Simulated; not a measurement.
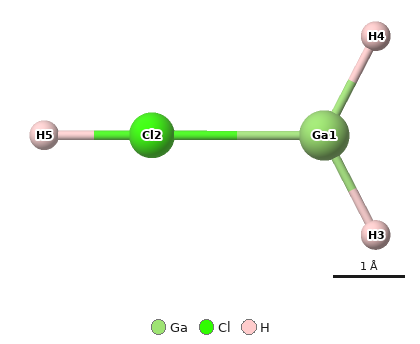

The input geometry (ball-and-stick view, seen on its broad side; atoms are numbered from 1 in the order of the input). Sticks mark near contacts. Bond lengths as drawn: Cl–Ga 2.44 Å, Cl–H 1.52 Å and Ga–H 1.58 Å.

Molecular dynamics of GaH3Cl (part 1 of 5)

The run: molecular dynamics of GaH3Cl, multiplicity 2. Method and program: UKS PBE0-D4/def2-SVP.

It belongs to a series of runs on one base structure; here: dynamics from the highest image of the converged band. Figures and captions count atoms from 1; the log counts them from 0 in places.

### The input
```yaml
crystal:
  periodic: [false, false, false]
  atoms:
    - { symbol: Ga, position_ang: [-0.000327, 5.8e-05, 0.027426] }
    - { symbol: Cl, position_ang: [-0.000206, 1.9e-05, 2.463427] }
    - { symbol: H, position_ang: [1.402972, 7.0e-06, -0.697126] }
    - { symbol: H, position_ang: [-1.40297, 1.9e-05, -0.698417] }
    - { symbol: H, position_ang: [0.000532, -0.000102, 3.984689] }
magnetization:
  spin_polarized: true
  initial_magnetization: 1
basis:
  gaussian: { orbitals: def2-SVP }
hamiltonian:
  xc: pbe0
  dispersion: d4
md:
  timestep: 0.5
  n_steps: 200
  ensemble: nve
  temperature: 100.0
  initial_velocities: maxwell_boltzmann
  seed: 4176
```

Machine: 1 thread of AMD EPYC (Zen 3), 192 GiB of memory available, shared host.

Launch command:
```bash
dft run input.yaml --threads 1 --pin off --max-ram 2048MiB --backend cpu --events-out ev --progress --plain --runs-dir out
```

### Log
```
Engine: dft, x86_64-unknown-linux-gnu
Functional definition: PBE0
  parameter a = 0.25
  parameter kappa = 0.804
  parameter beta = 0.06672455060314922
  exchange = (1 - a)*pbe_x(kappa = kappa, mu = beta*pi^2/3) + a*exact_x
  correlation = pbe_c(beta = beta)
677 factors; integrals over basis functions are off by at most 3.7e-4 eV
mean field evaluation 1: about -64924.8437 eV, gradient 1.3e1 eV
mean field evaluation 2: about -64924.9993 eV, gradient 1.5e1 eV
mean field evaluation 4: about -64925.5159 eV, gradient 4.7e-1 eV
mean field evaluation 8: about -64925.5247 eV, gradient 2.4e-2 eV
mean field evaluation 16: about -64925.5247 eV, gradient 1.6e-5 eV
mean field -64925.52468725 eV, -2385.9690241552 hartree, gradient 1.6e-5 eV, S^2 0.761448; 2 other end points of the search recorded, 0 dependent functions left out
the calculation of the forces begins
reference -64925.52472009 eV, -2385.9690253621 hartree; 26, 25 occupied and 39, 40 virtual orbitals, 677 factors
md step     0: t =     0.00 fs  T =   100.0 K  F+E_penalty+E_count = -64925.58536550 eV  E_kin = 0.038778 eV  conserved = -64925.54658750 eV  (37 SCF iters)
these checks for a lower state are left out or cut short: starts, cluster_reference, orbital_swaps, neighbouring_geometries, increment
677 factors; integrals over basis functions are off by at most 3.7e-4 eV
mean field -64925.52440400 eV, -2385.9690137460 hartree, gradient 1.6e-5 eV, S^2 0.761599; 0 other end points of the search recorded, 0 dependent functions left out
the calculation of the forces begins
reference -64925.52443688 eV, -2385.9690149544 hartree; 26, 25 occupied and 39, 40 virtual orbitals, 677 factors
md step     1: t =     0.50 fs  T =    99.3 K  F+E_penalty+E_count = -64925.58509140 eV  E_kin = 0.038506 eV  conserved = -64925.54658582 eV  (29 SCF iters)
[... from here on the SCF iterations and repeated set-up lines of each step are left out, up to the last step ...]
md step     2: t =     1.00 fs  T =    97.2 K  F+E_penalty+E_count = -64925.58425787 eV  E_kin = 0.037678 eV  conserved = -64925.54658005 eV  (29 SCF iters)
md step     3: t =     1.50 fs  T =    93.8 K  F+E_penalty+E_count = -64925.58295722 eV  E_kin = 0.036387 eV  conserved = -64925.54657049 eV  (28 SCF iters)
md step     4: t =     2.00 fs  T =    89.7 K  F+E_penalty+E_count = -64925.58133951 eV  E_kin = 0.034781 eV  conserved = -64925.54655842 eV  (28 SCF iters)
md step     5: t =     2.50 fs  T =    85.2 K  F+E_penalty+E_count = -64925.57959538 eV  E_kin = 0.033050 eV  conserved = -64925.54654530 eV  (28 SCF iters)
md step     6: t =     3.00 fs  T =    81.0 K  F+E_penalty+E_count = -64925.57793194 eV  E_kin = 0.031399 eV  conserved = -64925.54653286 eV  (28 SCF iters)
md step     7: t =     3.50 fs  T =    77.4 K  F+E_penalty+E_count = -64925.57654398 eV  E_kin = 0.030021 eV  conserved = -64925.54652266 eV  (29 SCF iters)
md step     8: t =     4.00 fs  T =    75.0 K  F+E_penalty+E_count = -64925.57558646 eV  E_kin = 0.029070 eV  conserved = -64925.54651675 eV  (28 SCF iters)
md step     9: t =     4.50 fs  T =    73.8 K  F+E_penalty+E_count = -64925.57515017 eV  E_kin = 0.028634 eV  conserved = -64925.54651568 eV  (28 SCF iters)
md step    10: t =     5.00 fs  T =    74.1 K  F+E_penalty+E_count = -64925.57525029 eV  E_kin = 0.028731 eV  conserved = -64925.54651936 eV  (28 SCF iters)
md step    11: t =     5.50 fs  T =    75.6 K  F+E_penalty+E_count = -64925.57582673 eV  E_kin = 0.029300 eV  conserved = -64925.54652696 eV  (28 SCF iters)
md step    12: t =     6.00 fs  T =    77.9 K  F+E_penalty+E_count = -64925.57675733 eV  E_kin = 0.030220 eV  conserved = -64925.54653699 eV  (29 SCF iters)
md step    13: t =     6.50 fs  T =    80.8 K  F+E_penalty+E_count = -64925.57788149 eV  E_kin = 0.031334 eV  conserved = -64925.54654750 eV  (28 SCF iters)
md step    14: t =     7.00 fs  T =    83.7 K  F+E_penalty+E_count = -64925.57902969 eV  E_kin = 0.032473 eV  conserved = -64925.54655672 eV  (28 SCF iters)
md step    15: t =     7.50 fs  T =    86.4 K  F+E_penalty+E_count = -64925.58005299 eV  E_kin = 0.033490 eV  conserved = -64925.54656317 eV  (28 SCF iters)
md step    16: t =     8.00 fs  T =    88.4 K  F+E_penalty+E_count = -64925.58084772 eV  E_kin = 0.034282 eV  conserved = -64925.54656549 eV  (28 SCF iters)
md step    17: t =     8.50 fs  T =    89.8 K  F+E_penalty+E_count = -64925.58137334 eV  E_kin = 0.034810 eV  conserved = -64925.54656340 eV  (28 SCF iters)
md step    18: t =     9.00 fs  T =    90.5 K  F+E_penalty+E_count = -64925.58165925 eV  E_kin = 0.035102 eV  conserved = -64925.54655705 eV  (28 SCF iters)
md step    19: t =     9.50 fs  T =    90.9 K  F+E_penalty+E_count = -64925.58180274 eV  E_kin = 0.035256 eV  conserved = -64925.54654710 eV  (28 SCF iters)
md step    20: t =    10.00 fs  T =    91.4 K  F+E_penalty+E_count = -64925.58195880 eV  E_kin = 0.035424 eV  conserved = -64925.54653438 eV  (28 SCF iters)
md step    21: t =    10.50 fs  T =    92.3 K  F+E_penalty+E_count = -64925.58232512 eV  E_kin = 0.035805 eV  conserved = -64925.54652044 eV  (28 SCF iters)
md step    22: t =    11.00 fs  T =    94.4 K  F+E_penalty+E_count = -64925.58312226 eV  E_kin = 0.036616 eV  conserved = -64925.54650633 eV  (28 SCF iters)
md step    23: t =    11.50 fs  T =    98.2 K  F+E_penalty+E_count = -64925.58457481 eV  E_kin = 0.038082 eV  conserved = -64925.54649323 eV  (28 SCF iters)
md step    24: t =    12.00 fs  T =   104.2 K  F+E_penalty+E_count = -64925.58689266 eV  E_kin = 0.040410 eV  conserved = -64925.54648220 eV  (27 SCF iters)
md step    25: t =    12.50 fs  T =   112.9 K  F+E_penalty+E_count = -64925.59025454 eV  E_kin = 0.043780 eV  conserved = -64925.54647412 eV  (29 SCF iters)
md step    26: t =    13.00 fs  T =   124.6 K  F+E_penalty+E_count = -64925.59479462 eV  E_kin = 0.048325 eV  conserved = -64925.54646966 eV  (26 SCF iters)
md step    27: t =    13.50 fs  T =   139.6 K  F+E_penalty+E_count = -64925.60059270 eV  E_kin = 0.054124 eV  conserved = -64925.54646917 eV  (26 SCF iters)
md step    28: t =    14.00 fs  T =   157.8 K  F+E_penalty+E_count = -64925.60766936 eV  E_kin = 0.061197 eV  conserved = -64925.54647257 eV  (27 SCF iters)
md step    29: t =    14.50 fs  T =   179.2 K  F+E_penalty+E_count = -64925.61598788 eV  E_kin = 0.069509 eV  conserved = -64925.54647913 eV  (27 SCF iters)
md step    30: t =    15.00 fs  T =   203.7 K  F+E_penalty+E_count = -64925.62546453 eV  E_kin = 0.078977 eV  conserved = -64925.54648752 eV  (27 SCF iters)
md step    31: t =    15.50 fs  T =   230.8 K  F+E_penalty+E_count = -64925.63598700 eV  E_kin = 0.089491 eV  conserved = -64925.54649640 eV  (27 SCF iters)
md step    32: t =    16.00 fs  T =   260.3 K  F+E_penalty+E_count = -64925.64743616 eV  E_kin = 0.100932 eV  conserved = -64925.54650445 eV  (27 SCF iters)
md step    33: t =    16.50 fs  T =   291.9 K  F+E_penalty+E_count = -64925.65970665 eV  E_kin = 0.113196 eV  conserved = -64925.54651072 eV  (27 SCF iters)
md step    34: t =    17.00 fs  T =   325.5 K  F+E_penalty+E_count = -64925.67272310 eV  E_kin = 0.126208 eV  conserved = -64925.54651492 eV  (27 SCF iters)
md step    35: t =    17.50 fs  T =   360.9 K  F+E_penalty+E_count = -64925.68645013 eV  E_kin = 0.139934 eV  conserved = -64925.54651624 eV  (27 SCF iters)
md step    36: t =    18.00 fs  T =   398.1 K  F+E_penalty+E_count = -64925.70090023 eV  E_kin = 0.154385 eV  conserved = -64925.54651524 eV  (26 SCF iters)
md step    37: t =    18.50 fs  T =   437.4 K  F+E_penalty+E_count = -64925.71613173 eV  E_kin = 0.169620 eV  conserved = -64925.54651201 eV  (27 SCF iters)
md step    38: t =    19.00 fs  T =   479.0 K  F+E_penalty+E_count = -64925.73224164 eV  E_kin = 0.185734 eV  conserved = -64925.54650749 eV  (27 SCF iters)
md step    39: t =    19.50 fs  T =   523.1 K  F+E_penalty+E_count = -64925.74934773 eV  E_kin = 0.202844 eV  conserved = -64925.54650350 eV  (27 SCF iters)
md step    40: t =    20.00 fs  T =   570.1 K  F+E_penalty+E_count = -64925.76756113 eV  E_kin = 0.221059 eV  conserved = -64925.54650182 eV  (26 SCF iters)
md step    41: t =    20.50 fs  T =   620.1 K  F+E_penalty+E_count = -64925.78695500 eV  E_kin = 0.240451 eV  conserved = -64925.54650446 eV  (27 SCF iters, 3 dispersion substeps)
md step    42: t =    21.00 fs  T =   673.1 K  F+E_penalty+E_count = -64925.80753328 eV  E_kin = 0.261021 eV  conserved = -64925.54651259 eV  (27 SCF iters, 3 dispersion substeps)
md step    43: t =    21.50 fs  T =   729.0 K  F+E_penalty+E_count = -64925.82920775 eV  E_kin = 0.282681 eV  conserved = -64925.54652686 eV  (27 SCF iters, 3 dispersion substeps)
md step    44: t =    22.00 fs  T =   787.2 K  F+E_penalty+E_count = -64925.85178859 eV  E_kin = 0.305242 eV  conserved = -64925.54654660 eV  (26 SCF iters, 3 dispersion substeps)
md step    45: t =    22.50 fs  T =   846.9 K  F+E_penalty+E_count = -64925.87499298 eV  E_kin = 0.328423 eV  conserved = -64925.54657018 eV  (26 SCF iters, 3 dispersion substeps)
md step    46: t =    23.00 fs  T =   907.4 K  F+E_penalty+E_count = -64925.89846998 eV  E_kin = 0.351875 eV  conserved = -64925.54659533 eV  (25 SCF iters, 3 dispersion substeps)
md step    47: t =    23.50 fs  T =   967.6 K  F+E_penalty+E_count = -64925.92183705 eV  E_kin = 0.375218 eV  conserved = -64925.54661930 eV  (27 SCF iters, 3 dispersion substeps)
md step    48: t =    24.00 fs  T =  1026.6 K  F+E_penalty+E_count = -64925.94472216 eV  E_kin = 0.398082 eV  conserved = -64925.54663969 eV  (26 SCF iters, 3 dispersion substeps)
md step    49: t =    24.50 fs  T =  1083.5 K  F+E_penalty+E_count = -64925.96680292 eV  E_kin = 0.420148 eV  conserved = -64925.54665457 eV  (27 SCF iters, 3 dispersion substeps)
md step    50: t =    25.00 fs  T =  1137.7 K  F+E_penalty+E_count = -64925.98783708 eV  E_kin = 0.441174 eV  conserved = -64925.54666302 eV  (26 SCF iters, 3 dispersion substeps)
md step    51: t =    25.50 fs  T =  1188.9 K  F+E_penalty+E_count = -64926.00767929 eV  E_kin = 0.461014 eV  conserved = -64925.54666507 eV  (26 SCF iters, 3 dispersion substeps)
md step    52: t =    26.00 fs  T =  1236.8 K  F+E_penalty+E_count = -64926.02628387 eV  E_kin = 0.479622 eV  conserved = -64925.54666181 eV  (26 SCF iters, 3 dispersion substeps)
md step    53: t =    26.50 fs  T =  1281.8 K  F+E_penalty+E_count = -64926.04369589 eV  E_kin = 0.497039 eV  conserved = -64925.54665646 eV  (26 SCF iters, 3 dispersion substeps)
md step    54: t =    27.00 fs  T =  1323.9 K  F+E_penalty+E_count = -64926.06002222 eV  E_kin = 0.513376 eV  conserved = -64925.54664594 eV  (26 SCF iters, 3 dispersion substeps)
md step    55: t =    27.50 fs  T =  1363.6 K  F+E_penalty+E_count = -64926.07541887 eV  E_kin = 0.528784 eV  conserved = -64925.54663457 eV  (25 SCF iters, 3 dispersion substeps)
md step    56: t =    28.00 fs  T =  1401.4 K  F+E_penalty+E_count = -64926.09005370 eV  E_kin = 0.543430 eV  conserved = -64925.54662399 eV  (27 SCF iters, 3 dispersion substeps)
md step    57: t =    28.50 fs  T =  1437.6 K  F+E_penalty+E_count = -64926.10408336 eV  E_kin = 0.557468 eV  conserved = -64925.54661547 eV  (27 SCF iters, 3 dispersion substeps)
md step    58: t =    29.00 fs  T =  1472.5 K  F+E_penalty+E_count = -64926.11763211 eV  E_kin = 0.571022 eV  conserved = -64925.54661008 eV  (26 SCF iters, 3 dispersion substeps)
md step    59: t =    29.50 fs  T =  1506.4 K  F+E_penalty+E_count = -64926.13077491 eV  E_kin = 0.584166 eV  conserved = -64925.54660854 eV  (25 SCF iters, 3 dispersion substeps)
md step    60: t =    30.00 fs  T =  1539.3 K  F+E_penalty+E_count = -64926.14352640 eV  E_kin = 0.596915 eV  conserved = -64925.54661112 eV  (26 SCF iters, 3 dispersion substeps)
md step    61: t =    30.50 fs  T =  1571.0 K  F+E_penalty+E_count = -64926.15583742 eV  E_kin = 0.609220 eV  conserved = -64925.54661747 eV  (26 SCF iters, 3 dispersion substeps)
md step    62: t =    31.00 fs  T =  1601.4 K  F+E_penalty+E_count = -64926.16760034 eV  E_kin = 0.620974 eV  conserved = -64925.54662667 eV  (26 SCF iters, 3 dispersion substeps)
md step    63: t =    31.50 fs  T =  1629.9 K  F+E_penalty+E_count = -64926.17866253 eV  E_kin = 0.632025 eV  conserved = -64925.54663761 eV  (26 SCF iters, 3 dispersion substeps)
md step    64: t =    32.00 fs  T =  1656.1 K  F+E_penalty+E_count = -64926.18884482 eV  E_kin = 0.642196 eV  conserved = -64925.54664920 eV  (26 SCF iters, 3 dispersion substeps)
md step    65: t =    32.50 fs  T =  1679.6 K  F+E_penalty+E_count = -64926.19796114 eV  E_kin = 0.651301 eV  conserved = -64925.54665984 eV  (26 SCF iters, 3 dispersion substeps)
md step    66: t =    33.00 fs  T =  1699.9 K  F+E_penalty+E_count = -64926.20583986 eV  E_kin = 0.659171 eV  conserved = -64925.54666855 eV  (26 SCF iters, 3 dispersion substeps)
md step    67: t =    33.50 fs  T =  1716.6 K  F+E_penalty+E_count = -64926.21234344 eV  E_kin = 0.665669 eV  conserved = -64925.54667435 eV  (25 SCF iters, 3 dispersion substeps)
md step    68: t =    34.00 fs  T =  1729.6 K  F+E_penalty+E_count = -64926.21738821 eV  E_kin = 0.670713 eV  conserved = -64925.54667553 eV  (27 SCF iters, 3 dispersion substeps)
md step    69: t =    34.50 fs  T =  1738.9 K  F+E_penalty+E_count = -64926.22096386 eV  E_kin = 0.674293 eV  conserved = -64925.54667134 eV  (25 SCF iters, 3 dispersion substeps)
md step    70: t =    35.00 fs  T =  1744.5 K  F+E_penalty+E_count = -64926.22314150 eV  E_kin = 0.676479 eV  conserved = -64925.54666233 eV  (25 SCF iters, 3 dispersion substeps)
md step    71: t =    35.50 fs  T =  1746.9 K  F+E_penalty+E_count = -64926.22406438 eV  E_kin = 0.677414 eV  conserved = -64925.54665067 eV  (25 SCF iters, 3 dispersion substeps)
md step    72: t =    36.00 fs  T =  1746.6 K  F+E_penalty+E_count = -64926.22391780 eV  E_kin = 0.677279 eV  conserved = -64925.54663899 eV  (25 SCF iters, 3 dispersion substeps)
md step    73: t =    36.50 fs  T =  1743.9 K  F+E_penalty+E_count = -64926.22288782 eV  E_kin = 0.676257 eV  conserved = -64925.54663051 eV  (29 SCF iters, 3 dispersion substeps)
md step    74: t =    37.00 fs  T =  1739.4 K  F+E_penalty+E_count = -64926.22111800 eV  E_kin = 0.674491 eV  conserved = -64925.54662700 eV  (28 SCF iters, 3 dispersion substeps)
md step    75: t =    37.50 fs  T =  1733.1 K  F+E_penalty+E_count = -64926.21868118 eV  E_kin = 0.672053 eV  conserved = -64925.54662855 eV  (28 SCF iters, 3 dispersion substeps)
md step    76: t =    38.00 fs  T =  1725.0 K  F+E_penalty+E_count = -64926.21557118 eV  E_kin = 0.668937 eV  conserved = -64925.54663445 eV  (28 SCF iters, 3 dispersion substeps)
md step    77: t =    38.50 fs  T =  1715.1 K  F+E_penalty+E_count = -64926.21170822 eV  E_kin = 0.665064 eV  conserved = -64925.54664401 eV  (27 SCF iters, 3 dispersion substeps)
md step    78: t =    39.00 fs  T =  1702.8 K  F+E_penalty+E_count = -64926.20695034 eV  E_kin = 0.660294 eV  conserved = -64925.54665644 eV  (27 SCF iters, 3 dispersion substeps)
md step    79: t =    39.50 fs  T =  1687.7 K  F+E_penalty+E_count = -64926.20110985 eV  E_kin = 0.654439 eV  conserved = -64925.54667066 eV  (28 SCF iters, 3 dispersion substeps)
md step    80: t =    40.00 fs  T =  1669.2 K  F+E_penalty+E_count = -64926.19397598 eV  E_kin = 0.647291 eV  conserved = -64925.54668489 eV  (28 SCF iters, 3 dispersion substeps)
md step    81: t =    40.50 fs  T =  1646.9 K  F+E_penalty+E_count = -64926.18534543 eV  E_kin = 0.638649 eV  conserved = -64925.54669663 eV  (29 SCF iters, 3 dispersion substeps)
md step    82: t =    41.00 fs  T =  1620.4 K  F+E_penalty+E_count = -64926.17506077 eV  E_kin = 0.628358 eV  conserved = -64925.54670297 eV  (28 SCF iters, 3 dispersion substeps)
md step    83: t =    41.50 fs  T =  1589.4 K  F+E_penalty+E_count = -64926.16304951 eV  E_kin = 0.616348 eV  conserved = -64925.54670188 eV  (28 SCF iters, 3 dispersion substeps)
md step    84: t =    42.00 fs  T =  1554.1 K  F+E_penalty+E_count = -64926.14934986 eV  E_kin = 0.602656 eV  conserved = -64925.54669343 eV  (26 SCF iters, 3 dispersion substeps)
md step    85: t =    42.50 fs  T =  1514.9 K  F+E_penalty+E_count = -64926.13411149 eV  E_kin = 0.587433 eV  conserved = -64925.54667859 eV  (26 SCF iters, 3 dispersion substeps)
md step    86: t =    43.00 fs  T =  1472.3 K  F+E_penalty+E_count = -64926.11757736 eV  E_kin = 0.570917 eV  conserved = -64925.54665992 eV  (26 SCF iters, 3 dispersion substeps)
md step    87: t =    43.50 fs  T =  1427.1 K  F+E_penalty+E_count = -64926.10005000 eV  E_kin = 0.553410 eV  conserved = -64925.54664011 eV  (28 SCF iters, 3 dispersion substeps)
md step    88: t =    44.00 fs  T =  1380.3 K  F+E_penalty+E_count = -64926.08185562 eV  E_kin = 0.535235 eV  conserved = -64925.54662081 eV  (26 SCF iters, 3 dispersion substeps)
md step    89: t =    44.50 fs  T =  1332.5 K  F+E_penalty+E_count = -64926.06331667 eV  E_kin = 0.516714 eV  conserved = -64925.54660301 eV  (28 SCF iters, 3 dispersion substeps)
md step    90: t =    45.00 fs  T =  1284.6 K  F+E_penalty+E_count = -64926.04473323 eV  E_kin = 0.498146 eV  conserved = -64925.54658737 eV  (28 SCF iters, 3 dispersion substeps)
md step    91: t =    45.50 fs  T =  1237.3 K  F+E_penalty+E_count = -64926.02637009 eV  E_kin = 0.479796 eV  conserved = -64925.54657424 eV  (30 SCF iters, 3 dispersion substeps)
md step    92: t =    46.00 fs  T =  1191.1 K  F+E_penalty+E_count = -64926.00844846 eV  E_kin = 0.461884 eV  conserved = -64925.54656401 eV  (31 SCF iters, 3 dispersion substeps)
md step    93: t =    46.50 fs  T =  1146.5 K  F+E_penalty+E_count = -64925.99114053 eV  E_kin = 0.444584 eV  conserved = -64925.54655673 eV  (31 SCF iters, 3 dispersion substeps)
md step    94: t =    47.00 fs  T =  1103.8 K  F+E_penalty+E_count = -64925.97456556 eV  E_kin = 0.428013 eV  conserved = -64925.54655279 eV  (31 SCF iters, 3 dispersion substeps)
md step    95: t =    47.50 fs  T =  1063.1 K  F+E_penalty+E_count = -64925.95878917 eV  E_kin = 0.412238 eV  conserved = -64925.54655132 eV  (28 SCF iters, 3 dispersion substeps)
md step    96: t =    48.00 fs  T =  1024.5 K  F+E_penalty+E_count = -64925.94383580 eV  E_kin = 0.397285 eV  conserved = -64925.54655128 eV  (21 SCF iters, 3 dispersion substeps)
md step    97: t =    48.50 fs  T =   988.1 K  F+E_penalty+E_count = -64925.92970547 eV  E_kin = 0.383154 eV  conserved = -64925.54655161 eV  (21 SCF iters, 3 dispersion substeps)
md step    98: t =    49.00 fs  T =   953.7 K  F+E_penalty+E_count = -64925.91638823 eV  E_kin = 0.369839 eV  conserved = -64925.54654876 eV  (21 SCF iters, 3 dispersion substeps)
md step    99: t =    49.50 fs  T =   921.5 K  F+E_penalty+E_count = -64925.90389080 eV  E_kin = 0.357344 eV  conserved = -64925.54654729 eV  (22 SCF iters, 3 dispersion substeps)
md step   100: t =    50.00 fs  T =   891.5 K  F+E_penalty+E_count = -64925.89223949 eV  E_kin = 0.345697 eV  conserved = -64925.54654216 eV  (22 SCF iters, 3 dispersion substeps)
md step   101: t =    50.50 fs  T =   863.9 K  F+E_penalty+E_count = -64925.88151914 eV  E_kin = 0.334987 eV  conserved = -64925.54653248 eV  (25 SCF iters, 3 dispersion substeps)
md step   102: t =    51.00 fs  T =   839.0 K  F+E_penalty+E_count = -64925.87188259 eV  E_kin = 0.325363 eV  conserved = -64925.54651931 eV  (28 SCF iters, 3 dispersion substeps)
md step   103: t =    51.50 fs  T =   817.6 K  F+E_penalty+E_count = -64925.86354423 eV  E_kin = 0.317042 eV  conserved = -64925.54650251 eV  (31 SCF iters, 3 dispersion substeps)
md step   104: t =    52.00 fs  T =   800.2 K  F+E_penalty+E_count = -64925.85677324 eV  E_kin = 0.310290 eV  conserved = -64925.54648365 eV  (25 SCF iters, 3 dispersion substeps)
md step   105: t =    52.50 fs  T =   787.6 K  F+E_penalty+E_count = -64925.85187101 eV  E_kin = 0.305406 eV  conserved = -64925.54646477 eV  (25 SCF iters, 3 dispersion substeps)
md step   106: t =    53.00 fs  T =   780.6 K  F+E_penalty+E_count = -64925.84913680 eV  E_kin = 0.302688 eV  conserved = -64925.54644864 eV  (28 SCF iters, 3 dispersion substeps)
md step   107: t =    53.50 fs  T =   779.8 K  F+E_penalty+E_count = -64925.84882567 eV  E_kin = 0.302388 eV  conserved = -64925.54643787 eV  (26 SCF iters, 3 dispersion substeps)
md step   108: t =    54.00 fs  T =   785.7 K  F+E_penalty+E_count = -64925.85110831 eV  E_kin = 0.304674 eV  conserved = -64925.54643418 eV  (36 SCF iters, 3 dispersion substeps)
md step   109: t =    54.50 fs  T =   798.4 K  F+E_penalty+E_count = -64925.85604263 eV  E_kin = 0.309604 eV  conserved = -64925.54643842 eV  (25 SCF iters, 3 dispersion substeps)
```

Run time: the PBE0-D4/def2-SVP dynamics run behind this (5 atoms in its input) took 11 min on one thread of AMD EPYC 7R43 (Zen 3). The machine was shared, and the program was a development build.
